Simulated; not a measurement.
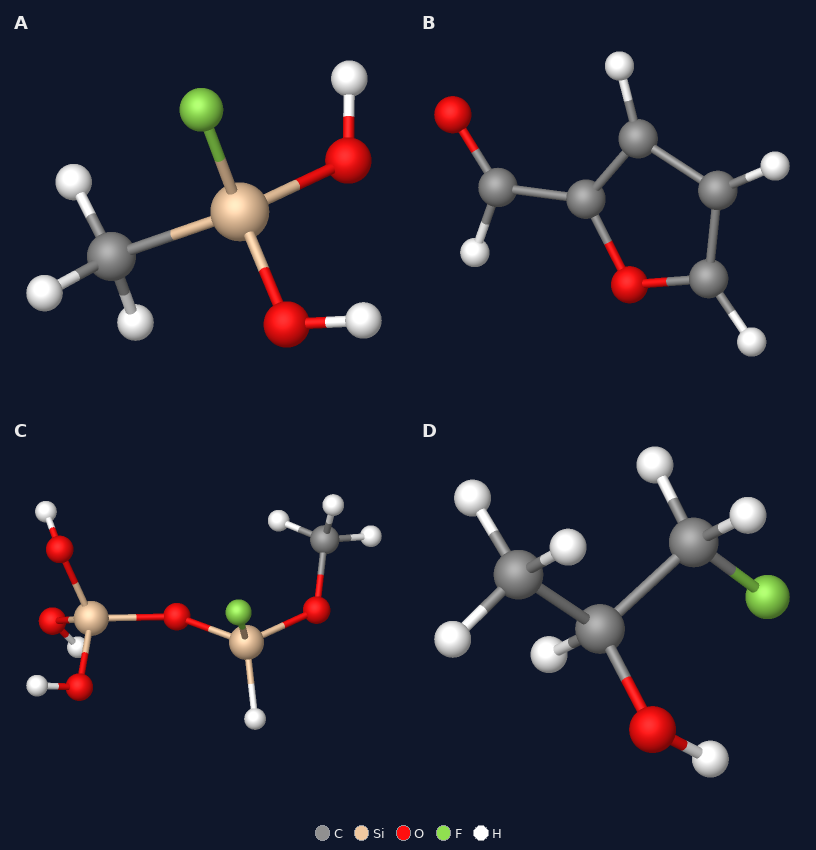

Source: calculation with the program.

### Match each picture to its SMILES.
(1) C[Si](O)(O)F
(2) O=Cc1ccco1
(3) C[C@H](O)CF
(4) CO[Si@@H](F)O[Si](O)(O)O

A is (1), B is (2), C is (4), D is (3).

Time and hardware: 4 timed runs behind this took 12 to 61 s of wall time each, on 2 to 4 threads of various AMD EPYC and Arm Neoverse processors (where recorded), plus one NVIDIA H100 GPU for 2 of the runs. Some shared hosts and GPUs; development build.
